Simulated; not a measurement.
# Short-range order in B₂O₃ glass

A B₂O₃ glass at 2.04 g/cm³. 90 atoms were melted at 3000 K with Guillot and Sator's pair potential (2007) with the boron terms of Wang and co-workers (2018) and cooled to 300 K at 50 K/ps. After that cell and atoms were relaxed with r²SCAN, which took the density from 1.93 to 2.04 g/cm³. g(r) compares the number of pairs at each distance with that of a uniform spread of atoms, here smoothed by 0.05 Å.

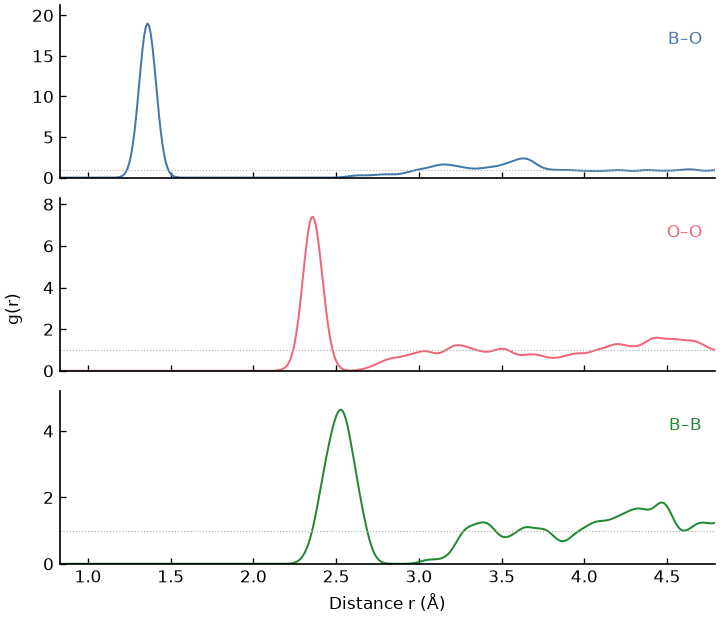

The B–O bonds average 1.36 Å, with a spread of 0.01 Å, and no B–O pair lies between 1.40 and 2.59 Å, so neighbours can be counted without a choice of cutoff: every B atom has three. Real B₂O₃ glass holds many flat rings of three boron atoms (boroxol rings); in this cell there are none. Beyond 4.8 Å, half the width of the box, the cell's own copies would show.

Values given without a source come from calculations.

Measured cost: 5.1 min on 4 threads of Intel Xeon 6975P-C (Granite Rapids), shared host (cell relaxation, r2SCAN, B2O3, 90 atoms, k-mesh 1×1×1, cutoff 500 eV).
